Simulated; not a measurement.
Geometry relaxation, with input and output: Mo4HS8 (part 1 of 4)

The run: geometry relaxation of Mo4HS8 (slab, 13 atoms in the cell). Method and program: DFT PBE+D3(BJ), scalar-relativistic, plane waves, PAW, PAW set soft_1, spin-polarised.

The input holds or restrains some coordinates. Forces given for the steps count only the free coordinates. Figures and captions count atoms from 1; the log counts them from 0 in places.

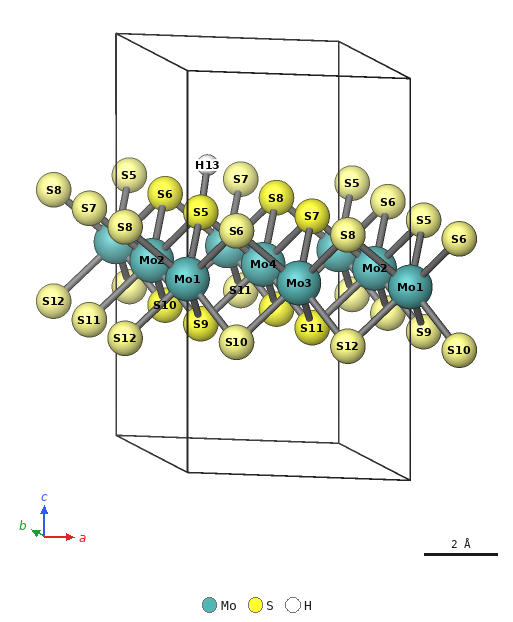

The input geometry (ball-and-stick view of the cell of the calculation, with the vacuum cut short, seen slightly off an axis; neighbours outside the cell are drawn fainter; atoms are numbered from 1 in the order of the input). An atom can appear more than once, as a periodic image.

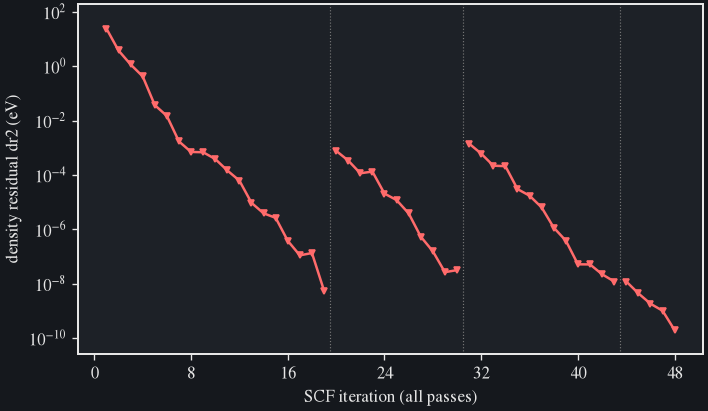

Convergence of the self-consistent field: density residual dr2 against the SCF iteration. The dotted lines part the SCF passes of the relaxation: geometry steps, rejected trials and re-solves on a re-selected basis. The passes take 19, 11, 13 and 5 iterations.

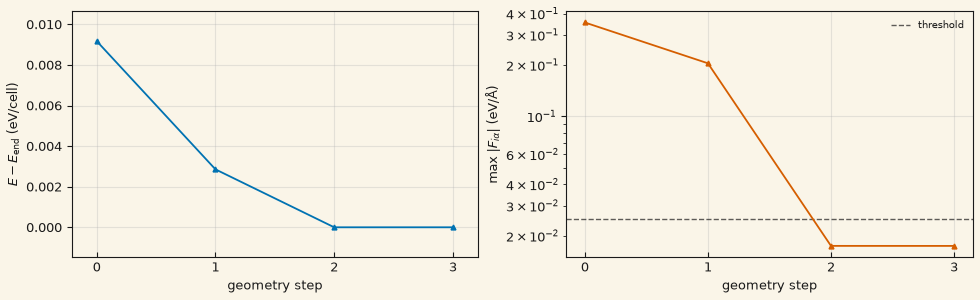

Progress of the restrained relaxation, step by step (the first geometry is step 0 here and step 1 in the log).

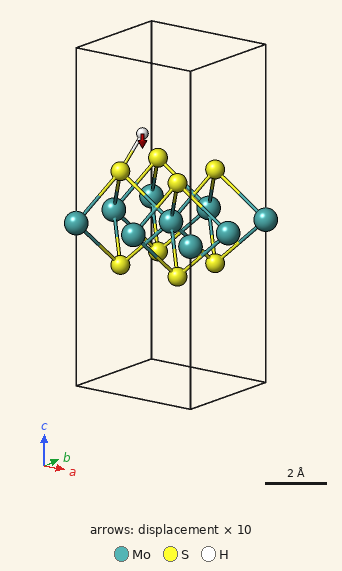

The starting structure with the displacements as red arrows, magnified 10 times (ball-and-stick view of the cell of the calculation, with the vacuum cut short, seen slightly off an axis). The atom that moves furthest is H13 (0.052 Å). Mo and S stay in place. The cell doesn't change. Distances before and after: S5–H13 1.486 → 1.445 Å. The energy falls by 9.2 meV per cell of the calculation in 3 geometry steps. Largest force component: 0.35 eV/Å at the start, 0.017 eV/Å at the end. (Atoms are counted from 1 in the order of the input.)

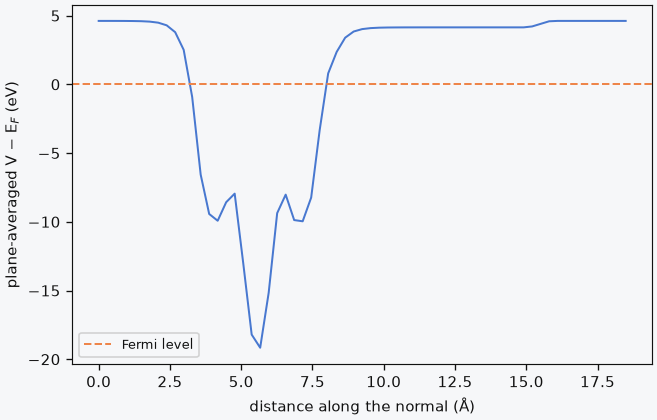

Plane average of the electrostatic potential energy of an electron across the cell, from the Fermi level. The vacuum level lies 4.15 eV above the Fermi level on the upper side and 4.62 eV on the lower.

The input that produced these results follows, with the program's output.

Input file
```yaml
crystal:
  lattice:
    - [6.3080736041, -1.0e-10, 0.0]
    - [-3.154036802, 5.4629519901, 0.0]
    - [0.0, 0.0, 18.6349134848]
  atoms:
    - { symbol: Mo, position: [0.0, 0.0, 0.2987648291] }
    - { symbol: Mo, position: [0.0, 0.5, 0.2987648291] }
    - { symbol: Mo, position: [0.5, 0.0, 0.2987648291] }
    - { symbol: Mo, position: [0.5, 0.5, 0.2987648291] }
    - { symbol: S, position: [0.1666666667, 0.3333333333, 0.3828788092] }
    - { symbol: S, position: [0.1666666667, 0.8333333333, 0.3828788092] }
    - { symbol: S, position: [0.6666666667, 0.3333333333, 0.3828788092] }
    - { symbol: S, position: [0.6666666667, 0.8333333333, 0.3828788092] }
    - { symbol: S, position: [0.1666666667, 0.3333333333, 0.214650849] }
    - { symbol: S, position: [0.1666666667, 0.8333333333, 0.214650849] }
    - { symbol: S, position: [0.6666666667, 0.3333333333, 0.214650849] }
    - { symbol: S, position: [0.6666666667, 0.8333333333, 0.214650849] }
    - { symbol: H, position: [0.25, 0.5, 0.4458681721], spin: 1.0 }
basis:
  ecutwfc: 420
kpoints:
  mp_grid: { grid: [6, 6, 1] }
hamiltonian:
  xc: pbe
  pseudopotentials: { kind: paw, paw: { folder: soft_1 } }
  dispersion: d3bj
scf:
  occupations: { method: gaussian, width: 0.05 }
output:
  forces: true
  eigenvalues: true
  populations: true
magnetization:
  spin_polarized: true
relax:
  adjacent_minimum: "off"
  f_tol: 0.025
  max_steps: 16
  constraints:
    - { sites: [0, 1, 2, 3, 4, 5, 6, 7, 8, 9, 10, 11] }
    - { sites: [12], fix: xy }
efield:
  axis: 3
  dipole_correction: true
  ramp_width: 0.04
```

Launched with:
```bash
dft run input.yaml --threads 4 --pin off --max-ram 12288MiB --backend cpu --events-out ev --progress --plain --runs-dir out
```

Log
```
Engine: dft, aarch64-unknown-linux-gnu
Pseudopotentials: kind: paw
Pseudopotential: Mo, paw, valence charge 14, recommended cutoff 420 eV (normal), [file]
Pseudopotential: S, paw, valence charge 6, recommended cutoff 420 eV (normal), [file]
Pseudopotential: H, paw, valence charge 1, recommended cutoff 420 eV (normal), [file]
Functional definition: PBE
  parameter kappa = 0.804
  parameter beta = 0.06672455060314922
  exchange = pbe_x(kappa = kappa, mu = beta*pi^2/3)
  correlation = pbe_c(beta = beta)
Crystal: 13 atoms, lattice volume = 642.172 Å³
Basis set: ecut = 420 eV, 12543 PW (Γ), exchange–correlation on 90×90×250 points (8 copies of the dense FFT grid, shifted against one another)
Bands: 66, of which v1, the nominal top of the filled ones, is band 53 counted from 1 (52 counted from 0)
Symmetry: 2 space group operations
k-points: 13 of 36 (time reversal used)
Non-local potential: Mo, projectors of the file, l = 0: 3, l = 1: 2, l = 2: 2, l = 3: 1
Non-local potential: S, projectors of the file, l = 0: 2, l = 1: 2, l = 2: 1
Non-local potential: H, projectors of the file, l = 0: 2, l = 1: 1
PAW form: soft (Blöchl's): semilocal exchange-correlation on the pseudo side does not see the compensation charge
PAW one-centre angular grid: Mo, 590 points (default); XC on 64 Gauss nodes
PAW one-centre angular grid: S, 110 points (default); XC on 64 Gauss nodes
PAW one-centre angular grid: H, 110 points (default); XC on 64 Gauss nodes
Initial density: superposition of atomic densities (neutral atoms: chi_scale 0, normalization atom)
Starting moments: Σ|m| = 1 μB on 1 of 13 sites
Initial wavefunctions: pseudopotential atomic-orbital guess
Functional: x = pbe(κ = 0.804, μ = 0.2195149727645171), c = pbe(β = 0.06672455060314922)
```

Timing: the PBE+D3(BJ) relaxation behind this (13 atoms in its input) needed 2.4 min of wall time on 4 threads of Arm Neoverse V2, with a peak memory of 1.7 GiB. The host was shared, so the time is rough. The program was a development build.
